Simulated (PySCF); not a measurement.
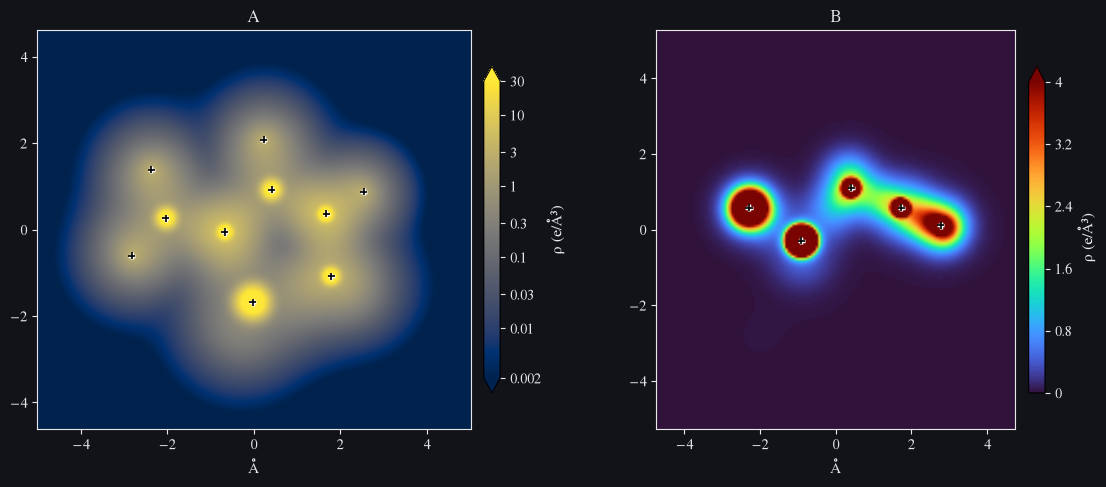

The electron density of 2 systems, each on a plane through atoms (crosses mark nuclei in the plane).

All numbers below come from PySCF, CAM-B3LYP/def2-SVPD, SCF density, gas phase.

System 1: CH8B2N2Si (SMILES BN1BNC[SiH2]1), the plane of atoms B3, N4 and C5. Geometry: GFN2-xTB.

```xyz
14

B     2.2976   -0.0878    0.3003
N     0.9006   -0.0857    0.1603
B     0.0027   -1.0544    0.7863
N    -1.3333   -0.8492    0.4920
C    -1.6960    0.2607   -0.3724
Si   -0.0106    1.0665   -0.7931
H     2.8217   -0.9051    0.9564
H     2.9243    0.7396   -0.2500
H     0.3765   -1.9216    1.4715
H    -2.1004   -1.4101    0.8275
H    -2.3797    0.9391    0.1482
H    -2.2294   -0.1050   -1.2558
H     0.3155    0.9802   -2.2212
H     0.1100    2.4323   -0.2721
```

System 2: C2H7FN2Si2, the plane of atoms C3, Si4 and F5. Geometry: GFN2-xTB.

```json
{"atom": "N", "x (Å)": "-2.8046", "y (Å)": "1.9643", "z (Å)": "-0.2866"}
{"atom": "C", "x (Å)": "-2.4904", "y (Å)": "0.9651", "z (Å)": "0.1761"}
{"atom": "C", "x (Å)": "-2.0580", "y (Å)": "-0.2754", "z (Å)": "0.7272"}
{"atom": "Si", "x (Å)": "-0.3642", "y (Å)": "-0.8130", "z (Å)": "-0.0103"}
{"atom": "F", "x (Å)": "-0.1468", "y (Å)": "-2.2531", "z (Å)": "0.7224"}
{"atom": "Si", "x (Å)": "1.3330", "y (Å)": "0.6337", "z (Å)": "0.5653"}
{"atom": "N", "x (Å)": "2.7506", "y (Å)": "-0.0443", "z (Å)": "-0.1374"}
{"atom": "H", "x (Å)": "-2.8145", "y (Å)": "-1.0350", "z (Å)": "0.5220"}
{"atom": "H", "x (Å)": "-1.9771", "y (Å)": "-0.1685", "z (Å)": "1.8111"}
{"atom": "H", "x (Å)": "-0.6104", "y (Å)": "-1.2410", "z (Å)": "-1.3861"}
{"atom": "H", "x (Å)": "1.2076", "y (Å)": "1.9541", "z (Å)": "-0.0510"}
{"atom": "H", "x (Å)": "1.4053", "y (Å)": "0.8373", "z (Å)": "2.0298"}
{"atom": "H", "x (Å)": "3.6019", "y (Å)": "0.4933", "z (Å)": "-0.1481"}
{"atom": "H", "x (Å)": "2.9669", "y (Å)": "-1.0180", "z (Å)": "0.0035"}
```

Q: Match each panel to its system.

A: Panel A is system 1, CH8B2N2Si: the plane holds B, N, C, Si and H. B–N (1.38 Å): ρ at the midpoint is about 2 e/Å³. Panel B is system 2, C2H7FN2Si2: the plane holds N, C, Si and F. C–N (1.15 Å): ρ at the midpoint is about 3.6 e/Å³.

Time and hardware: of two timed runs behind this (TDDFT CAM-B3LYP/def2-SVPD; inputs of 14 atoms), the shorter took 56 s of wall time and the longer 84 s, on one thread of Arm Neoverse N1. The hosts were shared with other jobs.
